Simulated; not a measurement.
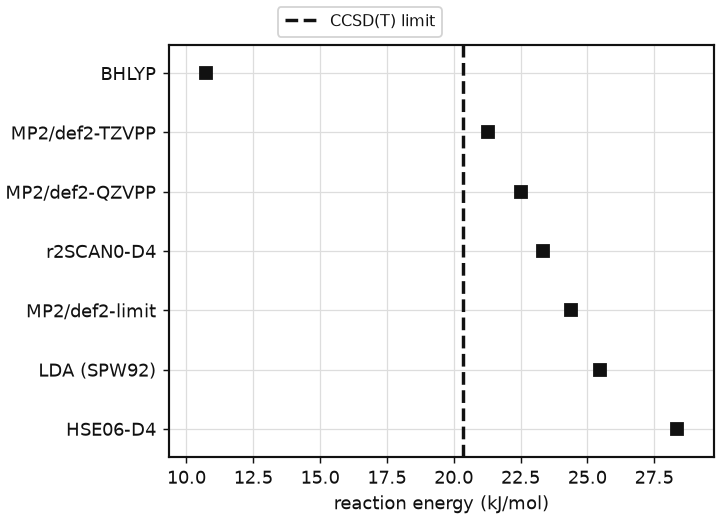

Electronic reaction energy of GeSiNH₇S (N[SiH2][S][GeH3]) + CHF₃O (OC(F)(F)F) → CH₃F₃GeO (FC(F)(F)[O][GeH3]) + SiNH₅S (N[SiH2]S) (SMILES in brackets) at several levels (functionals in def2-TZVPP unless a basis is named), isolated molecules at PBE0-D4 triple-zeta geometries, minima by their frequencies, no zero-point or thermal terms. The line is frozen-core CCSD(T) at the basis limit (MP2 extrapolated from triple and quadruple zeta, plus CCSD(T) less MP2 in a smaller set). No dispersion term is added to BHLYP. The distance of MP2/def2-TZVPP and MP2/def2-QZVPP to the limit includes basis error.

What range do the values span, the line included?

From 10.7 kJ/mol (BHLYP) to 28.3 kJ/mol (HSE06-D4).

What do zero-point energy and temperature add?

Zero-point change −8.1 kJ/mol; at 298.15 K and 1 bar the CCSD(T) limit plus thermal terms gives an enthalpy of reaction of 12.5 and a free energy of 13.4 kJ/mol (harmonic PBE0-D4 modes, ideal gas).

Known limits of this run: no scalar relativity up to krypton; outer-core shells are correlated without core-valence functions, which makes the correlated values less sure; one conformer of each flexible molecule.
